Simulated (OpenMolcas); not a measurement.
# CH4FSi (SMILES [CH2][SiH2]F), step by step, part 3 of 4

OpenMolcas 26.06. The steps go on from the part before.

## (5) The energy along one coordinate at SC-NEVPT2(3,3)/ANO-RCC-VDZP (DKH2, pt2 variant SC-NEVPT2) (run 4)

Contents of step4.inp:

```
>>> COPY $CurrDir/step2.RasOrb $Project.RasOrb
>>> ForEach K in (1, 2, 3, 4, 5, 6, 7, 8, 9)
&GATEWAY
COORD
$CurrDir/point$K.xyz
BASIS
ANO-RCC-VDZP
GROUP
NoSym
&SEWARD
&RASSCF
FILEORB
$Project.RasOrb
SPIN
2
NACTEL
3 0 0
INACTIVE
15
RAS2
3
ORBLISTING
Nothing
&CASPT2
SC-NEVPT2
FROZEN
7
>>> EndDo
```

Command:

```bash
export MOLCAS_MEM=1860
pymolcas step4.inp > step4.log
```

Log:

```text
--- Start Module: gateway ---

                                              &GATEWAY

                       available to each process: 1.9 GB of memory, 1 thread

++    Symmetry information:
      ---------------------

                    Character Table for C1

                             E
                    a        1  x, y, xy, Rz, z, xz, Ry, yz, Rx, I
--

++    Basis set information:
      ----------------------

      Basis set label: C.ANO-RCC...3S2P1D.

      Electronic valence basis set:
      ------------------
      Associated Effective Charge   6.000000 au
      Associated Actual Charge      6.000000 au
      Nuclear Model: Point charge

      Shell  nPrim  nBasis  Cartesian Spherical Contaminant
         s      14       3        X
         p       9       2        X
         d       4       1                 X

      Basis set label: SI.ANO-RCC...4S3P1D.

      Electronic valence basis set:
      ------------------
      Associated Effective Charge  14.000000 au
      Associated Actual Charge     14.000000 au
      Nuclear Model: Point charge

      Shell  nPrim  nBasis  Cartesian Spherical Contaminant
         s      17       4        X
         p      12       3        X
         d       5       1                 X

      Basis set label: F.ANO-RCC...3S2P1D.

      Electronic valence basis set:
      ------------------
      Associated Effective Charge   9.000000 au
      Associated Actual Charge      9.000000 au
      Nuclear Model: Point charge

      Shell  nPrim  nBasis  Cartesian Spherical Contaminant
         s      14       3        X
         p       9       2        X
         d       4       1                 X

      Basis set label: H.ANO-RCC...2S1P.

      Electronic valence basis set:
      ------------------
      Associated Effective Charge   1.000000 au
      Associated Actual Charge      1.000000 au
      Nuclear Model: Point charge

      Shell  nPrim  nBasis  Cartesian Spherical Contaminant
         s       8       2        X
         p       4       1        X
--

++    Molecular structure info:
      -------------------------

                    ************************************************
                    **** Cartesian Coordinates / bohr, angstrom ****
                    ************************************************

     Center  Label                x              y              z                     x              y              z
        1      C1              -1.662490       0.642042      -0.906757             -0.879752       0.339754      -0.479835
        2      SI2              1.097455      -0.186414       0.998654              0.580748      -0.098646       0.528465
        3      F3               1.218397      -3.195236       1.297231              0.644748      -1.690846       0.686465
        4      H4              -2.917457      -0.769772      -1.705544             -1.543852      -0.407346      -0.902535
        5      H5              -2.161567       2.587704      -1.326465             -1.143852       1.369354      -0.701935
        6      H6               0.963571       0.813716       3.317036              0.509900       0.430600       1.755300
        7      H7               3.488714       0.644688      -0.218707              1.846148       0.341154      -0.115735

                    ***************************************
                    *    InterNuclear Distances / bohr    *
                    ***************************************

               1 C1            2 SI2           3 F3            4 H4            5 H5            6 H6
    1 C1       0.000000
    2 SI2      3.454595        0.000000
    3 F3       5.280320        3.026018        0.000000
    4 H4       2.050908        4.875706        5.657281        0.000000
    5 H5       2.052031        4.870640        7.193770        3.462329        0.000000
    6 H6       4.976555        2.528454        4.496248        6.541875        5.871595        0.000000
    7 H7       5.196954        2.809060        4.711414        6.726843        6.076851        4.348149

               7 H7
    7 H7       0.000000

                    *******************************************
                    *    InterNuclear Distances / angstrom    *
                    *******************************************

               1 C1            2 SI2           3 F3            4 H4            5 H5            6 H6
    1 C1       0.000000
    2 SI2      1.828093        0.000000
    3 F3       2.794225        1.601300        0.000000
    4 H4       1.085294        2.580113        2.993704        0.000000
    5 H5       1.085888        2.577432        3.806779        1.832185        0.000000
    6 H6       2.633479        1.338000        2.379312        3.461811        3.107114        0.000000
    7 H7       2.750109        1.486491        2.493173        3.559692        3.215731        2.300941

               7 H7
    7 H7       0.000000

                    **************************************
                    *    Valence Bond Angles / degree    *
                    **************************************
                          Atom centers                 Phi
                      4 H4       1 C1       5 H5       115.10
                      6 H6       2 SI2      7 H7       108.99
--

            Nuclear Potential Energy            108.56628606 au

--- Stop Module: gateway /rc=_RC_ALL_IS_WELL_ ---

--- Start Module: seward ---

                                              &SEWARD

                       available to each process: 1.9 GB of memory, 1 thread

[... 121 lines left out ...]
                                         RASSCF iterations: Energy and convergence statistics
[... 22 lines left out ...]
      conf/sym  111     Coeff  Weight
[... 24 lines left out ...]
      Final state energy(ies):
[... 101 lines left out ...]
      Spin density orbitals for root   1 are written to the SPDORB.1 file
[... 93 lines left out ...]
      Reference energy:        -429.3563977376
[... 16 lines left out ...]
      Total energy:            -429.7552733265
[... 292 lines left out ...]
      Convergence after 13 iterations
[... 16 lines left out ...]
      Natural orbitals and occupation numbers for root  1
[... 23 lines left out ...]
::    RASSCF root number  1 Total energy:   -429.36493716
[... 110 lines left out ...]
 ###    WARNING: User changed nr of frozen orbitals.                         ###
[... 84 lines left out ...]
      Total energy:            -429.7644359398
[... 15 lines left out ...]
      Reference weight:           0.89134
[... 297 lines left out ...]
      Note: transformation to natural orbitals
[... 12 lines left out ...]
      *                                                    Final results                                                     *
[... 20 lines left out ...]
      Von Neumann Entropy (Root   1) =  0.57417
[... 155 lines left out ...]
      Imaginary shift                            0.00
[... 40 lines left out ...]
      Reference weight:           0.88985
[... 27 lines left out ...]
::    SC-NEVPT2 Root  1     Total energy:   -429.75744629
[... 286 lines left out ...]
      printout of CI-coefficients larger than  0.05 for root  1
[... 12 lines left out ...]
++    Final optimization conditions:
[... 46 lines left out ...]
      Dipole Moment (debye):
[... 146 lines left out ...]
 Compute H0 matrices for state    1
[... 29 lines left out ...]
  FINAL SC-NEVPT2 RESULT:
[... 218 lines left out ...]
      Nuclear repulsion energy =  105.68013191
[... 89 lines left out ...]
      energy=    -429.290592
[... 15 lines left out ...]
      RASSCF energy for state  1                   -429.29059207
[... 112 lines left out ...]
      Natural orbitals for root   1 are written to the RASORB.1 file
[... 92 lines left out ...]
  FINAL PC-NEVPT2 RESULT:
[... 15 lines left out ...]
      Reference energy:        -429.2905920660
[... 284 lines left out ...]
                                         RASSCF iterations: Energy and convergence statistics
[... 22 lines left out ...]
      conf/sym  111     Coeff  Weight
[... 24 lines left out ...]
      Final state energy(ies):
[... 103 lines left out ...]
      Spin density orbitals for root   1 are written to the SPDORB.1 file
[... 93 lines left out ...]
      Reference energy:        -429.2413745462
[... 16 lines left out ...]
      Total energy:            -429.6484284691
[... 291 lines left out ...]
      Convergence after 13 iterations
[... 16 lines left out ...]
      Natural orbitals and occupation numbers for root  1
[... 23 lines left out ...]
::    RASSCF root number  1 Total energy:   -429.19332962
[... 110 lines left out ...]
 ###    WARNING: User changed nr of frozen orbitals.                         ###
[... 84 lines left out ...]
      Total energy:            -429.6053641716
[... 15 lines left out ...]
      Reference weight:           0.87557
[... 297 lines left out ...]
      Note: transformation to natural orbitals
[... 12 lines left out ...]
      *                                                    Final results                                                     *
[... 20 lines left out ...]
      Von Neumann Entropy (Root   1) =  0.58713
[... 155 lines left out ...]
      Imaginary shift                            0.00
[... 40 lines left out ...]
      Reference weight:           0.86378
[... 27 lines left out ...]
::    SC-NEVPT2 Root  1     Total energy:   -429.56545142
[... 286 lines left out ...]
      printout of CI-coefficients larger than  0.05 for root  1
[... 12 lines left out ...]
++    Final optimization conditions:
[... 46 lines left out ...]
      Dipole Moment (debye):
[... 11 lines left out ...]
      Mulliken spin population analysis for root number:  1
      ---------------------------------------------------

++    Molecular charges:
      ------------------

      Mulliken spin population per centre
      ---------------------------

                C1      SI2     F3      H4      H5      H6      H7
      Total    0.0005 -0.0018  0.0000  0.0000 -0.0002  1.0019 -0.0005

      Total electronic spin=    1.000000
--

      LoProp population analysis for root number:  1
      -----------------------------------------------

++    LoProp analysis:
      ----------------

++    Static properties:
      ------------------

      LoProp Charges per center

                   C1       SI2      F3       H4       H5       H6       H7
      Nuclear      6.0000  14.0000   9.0000   1.0000   1.0000   1.0000   1.0000
      Electronic  -6.4558 -13.1961  -9.5489  -0.8619  -0.8672  -1.0003  -1.0698

      Total       -0.4558   0.8039  -0.5489   0.1381   0.1328  -0.0003  -0.0698
--

      Natural Bond Order analysis for root number:  1

++    Natural Bond Order analysis
      ---------------------------
      Based on LoProp computed density
      -------------------------------------------------------------------------------------
      Atom A       Atom B       Bond Order
        C1           SI2            0.823
      -------------------------------------------------------------------------------------
      NBO located      1.645 electrons involved in    1 bonds.
      NBO located      0.998 non-bonded electrons on atom C1
      NBO located      0.995 non-bonded electrons on atom SI2
      NBO located      0.997 non-bonded electrons on atom SI2
      NBO located      1.000 non-bonded electrons on atom SI2
      NBO located      1.000 non-bonded electrons on atom SI2
      NBO located      1.000 non-bonded electrons on atom SI2
      NBO located      1.000 non-bonded electrons on atom F3
      NBO located      0.985 non-bonded electrons on atom F3
      NBO located      0.982 non-bonded electrons on atom F3
      The remaining    7.778 electrons are to be considered as diffuse
--

--

      Average orbitals are written to the RASORB file
      Natural orbitals for root   1 are written to the RASORB.1 file
      Spin density orbitals for root   1 are written to the SPDORB.1 file

--- Stop Module: rasscf /rc=_RC_ALL_IS_WELL_ ---
--- Module rasscf spent 6 seconds ---

--- Start Module: caspt2 ---

                                              &CASPT2

                       available to each process: 1.9 GB of memory, 1 thread

 ###############################################################################
 ###    WARNING: User changed nr of frozen orbitals.                         ###
 ###############################################################################

++    Wave function specifications:
      -----------------------------

      Number of closed shell electrons          16
      Number of electrons in active shells       3
      Max number of holes in RAS1 space          0
      Max number of electrons in RAS3 space      0
      Number of inactive orbitals                8
      Number of active orbitals                  3
      Number of secondary orbitals              48
      Spin quantum number                      0.5
      State symmetry                             1
      Number of CSFs                             8
      Number of CASSCF root(s) available         1
      NEVPT2 state passed to geometry opt.       1
      A file JOBMIX will be created
      This is a CASSCF or RASSCF reference function
--

++    Orbital specifications:
      -----------------------

      Symmetry species                           1
                                                 a
      Frozen orbitals                            7
      Inactive orbitals                          8
      Active orbitals                            3
      Secondary orbitals                        48
      Deleted orbitals                           0
      Number of basis functions                 66
--

++    NEVPT2 specifications:
      ----------------------

      Type of calculation                        SS-NEVPT2
      Internal contraction for energies          partially and strongly contracted
                                                 (PC-NEVPT2 and SC-NEVPT2)
      Denominator threshold for SC-NEVPT2        1.00E-09
      Fock operator                              state-specific
      0th-order Hamiltonian                      DYALL
      IPEA shift                                 0.00
      Real shift                                 0.00
      Imaginary shift                            0.00
      The input orbitals will be transformed to quasi-canonical
--

--------------------------------------------------------------------------------
 Estimated memory requirements:
  POLY3 :                   250248
  RHS:                      313416
  SIGMA :                   362896
  PRPCTL:                        0
 Available workspace:    232487588

++ NEVPT2 computation for group   1

********************************************************************************
 Multi-State initialization phase begins for group   1
--------------------------------------------------------------------------------
********************************************************************************
 Compute H0 matrices for state    1
--------------------------------------------------------------------------------
--------------------------------------------------------------------------------
 H0 matrices have been computed.

********************************************************************************
  NEVPT2 EQUATION SOLUTION
--------------------------------------------------------------------------------

  Total nr of NEVPT2 parameters:
   Before reduction:      157596
   After  reduction:      151416

 Variance of |WF0>:       1.5950195212
-----------------------------------------------------------------------------------------------------------------------------

  FINAL PC-NEVPT2 RESULT:

      Reference energy:        -429.2132817278
      E2 (Non-variational):      -0.4168505599
      E2 (Variational):          -0.4168505599
      Total energy:            -429.6301322877
      Residual norm:              0.0000000000
      Reference weight:           0.87387

      Contributions to the PC-NEVPT2 correlation energy
      Active & Virtual Only:         -0.0088251526
      One Inactive Excited:          -0.0218030534
      Two Inactive Excited:          -0.3862223539

  FINAL SC-NEVPT2 RESULT:

      Reference energy:        -429.2132817278
      E2 (Non-variational):      -0.4167924757
      E2 (Variational):          -0.4167924757
      Total energy:            -429.6300742035
      Residual norm:              0.0000000000
      Reference weight:           0.87397

      Contributions to the SC-NEVPT2 correlation energy
      Active & Virtual only:         -0.0088250807
      One Inactive Excited:          -0.0217547959
      Two Inactive Excited:          -0.3862125991

   (Skip denominator check etc. with SC-NEVPT2 wavefunction)

   (Skipping property calculation,
    use PROP keyword to activate)
--

  Total SC-NEVPT2 energies:
::    SC-NEVPT2 Root  1     Total energy:   -429.63007420

  A NEW JOBIPH FILE NAMED 'JOBMIX' IS PREPARED.
********************************************************************************
--- Stop Module: caspt2 /rc=_RC_ALL_IS_WELL_ ---

>>> END FOREACH

.##################.
.# Happy landing! #.
.##################.

    Timing: Wall=78.68 User=67.40 System=11.16
```

It took 79 s on 1 thread of Arm Neoverse V1, shared host; peak memory 0.42 GiB.

The scan, from its lowest point:

| H6–Si2 (Å) | energy (kJ/mol) |
| --- | --- |
| 1.338 | 23.4 |
| 1.486 | 0.0 |
| 1.635 | 17.7 |
| 1.858 | 80.3 |
| 2.155 | 183.2 |
| 2.527 | 304.0 |
| 2.973 | 418.7 |
| 3.567 | 521.8 |
| 4.459 | 352.2 |

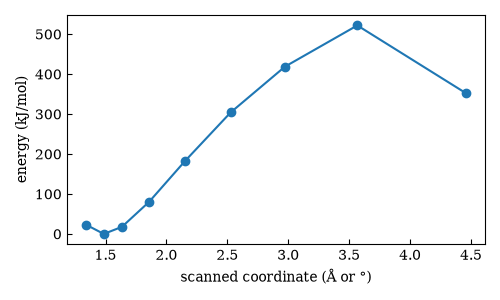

Energy along the scan.

Past 3.57 Å the energy drops again. On a bond that is being broken this is more likely a change to another orbital solution than a real barrier; the points needn't lie on one state.

(Continued in part 4 of 4.)
